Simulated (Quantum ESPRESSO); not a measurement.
# Electron bands of 2H-WTe₂, 1 layer, rectangular cell

2H-WTe₂, 1 layer, rectangular cell; a = 3.567 Å and b = 6.179 Å in the plane. The bands below were computed with PBE in Quantum ESPRESSO. Dots are the computed points. Zero is the top of the valence band.

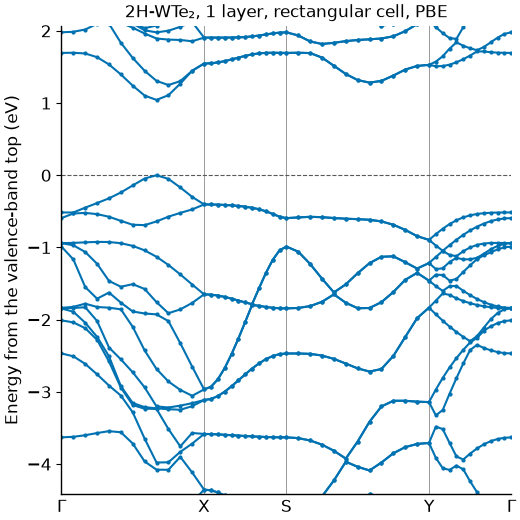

Both band edges lie between X and Γ (about 33 % of the way from X) on this path. The smallest gap on the path, 1.04 eV, is a vertical one to within 0.01 eV. Gaps from PBE tend to fall short of measured ones, often by a third or more. Spin–orbit coupling is left out.

Measured cost of this study's runs, whether or not they are used above (Quantum ESPRESSO's pw.x, PBE, Te2W, 6 atoms, cutoff 40 Ry), all on 4 MPI ranks of Arm Neoverse V1, shared host:

| run | k-mesh | wall time |
| --- | --- | --- |
| SCF | 8×6×1 | 74 s |
| bands at fixed density | – | 98 s |

Each time is that of one step. Some steps read the files of earlier runs, which need not all be listed here.

[This study's Quantum ESPRESSO runs used version 7.5.]
